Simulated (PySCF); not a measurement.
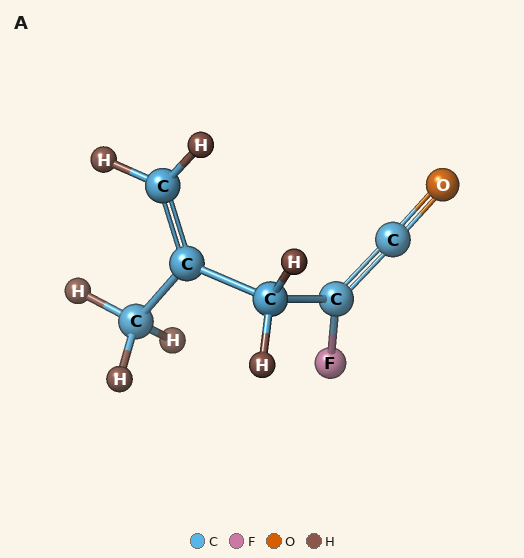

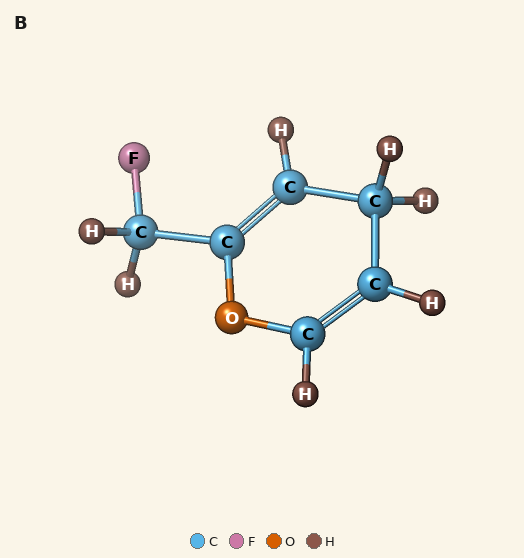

2 stationary structures of one formula. Geometries: GFN2-xTB. Electronic energies: PBE0/pcSseg-1 (PySCF 2.14.0), without zero-point energy. No frequency run is at hand to confirm each as a minimum. Each is one conformer, not always the lowest.

**Are they conformers, stereoisomers or constitutional isomers?**

They are constitutional isomers of C6H7FO: A `C=C(C)CC(F)=C=O`, B `FCC1=CCC=CO1`.

**Which structure is the most stable?**

B is lowest; A lies 92.5 kJ/mol above it.

Run times: of two timed runs behind this (PBE0/pcSseg-1 NMR shielding; inputs of 15 atoms), the shorter took 21 s of wall time and the longer 24 s, on one thread of Arm Neoverse V2. The hosts were shared, so the times are rough.
